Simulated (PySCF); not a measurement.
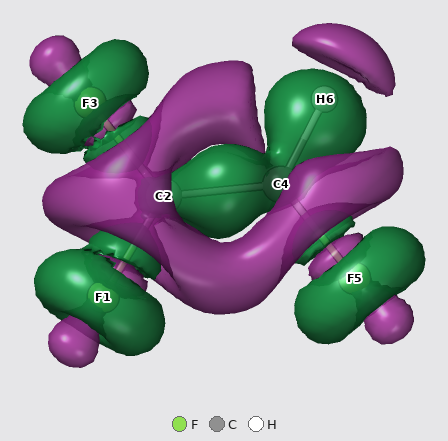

Figure. C2HF3, SMILES `FC(F)=CF`. Deformation density (molecule less spherical, spin-averaged free atoms at the same positions), surfaces at ±0.04 e/Å³; green: gain, purple: loss.

Level of theory: PBE/def2-TZVP (PySCF), at a geometry from GFN2-xTB. No frequency check shows the geometry to be a minimum.

Input

```python
import numpy as np
from pyscf import gto, scf, dft
from pyscf.scf import atom_ks, atom_hf
from scipy.linalg import block_diag

def solve(mol, dm0=None, hcore=None):
    mf = (dft.UKS if mol.spin else dft.RKS)(mol, xc='pbe')
    mf.grids.level = 3
    mf = mf.density_fit(auxbasis='def2-universal-jkfit')
    mf.conv_tol, mf.max_cycle = 1e-8, 80
    if hcore is not None:
        mf.get_hcore = lambda *args: hcore
    mf.kernel(dm0)
    if not mf.converged:
        mf = mf.newton().run(mf.mo_coeff, mf.mo_occ, max_cycle=30)
    assert mf.converged, 'SCF not converged'
    return mf

mol = gto.M(atom='''
F      0.67882     1.25887     0.00000
C      0.42411    -0.03531     0.00000
F      1.54663    -0.73832     0.00000
C     -0.76694    -0.61105     0.00000
F     -1.89634     0.09705     0.00000
H     -0.90498    -1.68028     0.00000
''', basis='def2-tzvp', charge=0, spin=0, verbose=4)
mf = solve(mol)
mf.analyze()
# spherically averaged free atoms, for the promolecule
atm = atom_ks.get_atm_nrks(mol, xc='pbe')
pro = block_diag(*[(atm[a[0]][2] * atm[a[0]][3]) @ atm[a[0]][2].T for a in mol._atom])
np.savez('result.npz', e=mf.e_tot, c=mf.mo_coeff, occ=mf.mo_occ, eps=mf.mo_energy, pro=pro, dip=mf.dip_moment(verbose=0), s2=mf.spin_square()[0])
```

Command:

```sh
OMP_NUM_THREADS=1 python input.py
```

The run took 16 s on 1 thread of Intel(R) Xeon(R) Platinum 8375C CPU @ 2.90GHz (Ice Lake) (shared host), peak memory 0.53 GiB.

Partitions, critical points and surface values were worked out afterwards from this run's density.

Describe the bonding that the map shows.

C4–H6: +0.77 e/Å³ at the bond critical point (bond length 1.08 Å, Mayer order 1.0). C2–C4: +0.77 e/Å³ at the bond critical point (bond length 1.32 Å, Mayer order 1.8). F1–C2: +0.10 e/Å³ at the bond critical point (bond length 1.32 Å, Mayer order 1.2); up to 0.6 Å beside the axis the gain reaches +0.32 e/Å³. C2–F3: +0.08 e/Å³ at the bond critical point (bond length 1.32 Å, Mayer order 1.1); up to 0.6 Å beside the axis the gain reaches +0.31 e/Å³. C4–F5: 0.00 e/Å³ at the bond critical point (bond length 1.33 Å, Mayer order 1.1); up to 0.6 Å beside the axis the gain reaches +0.27 e/Å³. In all, 1.3 electrons gather in the regions of gain relative to the promolecule. A small or negative value marks a very polar bond, one between electron-rich atoms, whose free-atom densities already overlap strongly, a long bond to a heavier atom, or a closed-shell contact such as a hydrogen bond.

Where do the Hirshfeld charges lie?

The highest Hirshfeld charge is on C2 (+0.13 e), the lowest on F5 (−0.07 e).

| atom | charge (e) |
| --- | --- |
| F1 | −0.05 |
| C2 | +0.13 |
| F3 | −0.06 |
| C4 | −0.01 |
| F5 | −0.07 |
| H6 | +0.06 |
